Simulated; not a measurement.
```xyz
7
charge 0, multiplicity 1
Li   -2.3541    0.0088   -0.3680
Si   -0.2435   -0.1289   -1.6504
Al    0.4806    0.5786    0.3568
H     1.3547   -1.7326    1.8360
H    -0.1507    1.4401   -1.2570
H     1.5983   -1.3587    2.4376
H     1.1447    1.4835    1.4970
```

Describe the molecule in this file.

Formula AlH4LiSi. Judged by distances it falls into 2 fragments: AlH2LiSi, H2. The point group is C1. Coordination, clear cases only: 1 Si trigonal pyramidal.

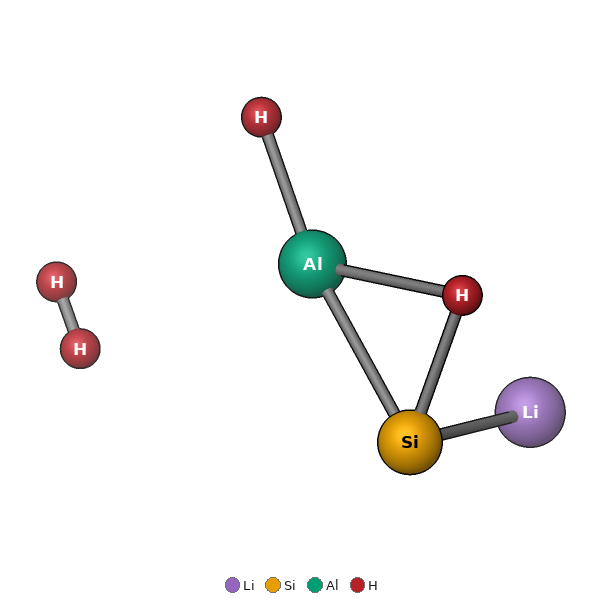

Source: calculation with the program.

Timing: a run of the r2SCAN-D4/def2-TZVPP calculation behind this (7 atoms in its input) took 3.9 s on 2 threads of Arm Neoverse V1. The host was shared, so the time is rough. The program was a development build.
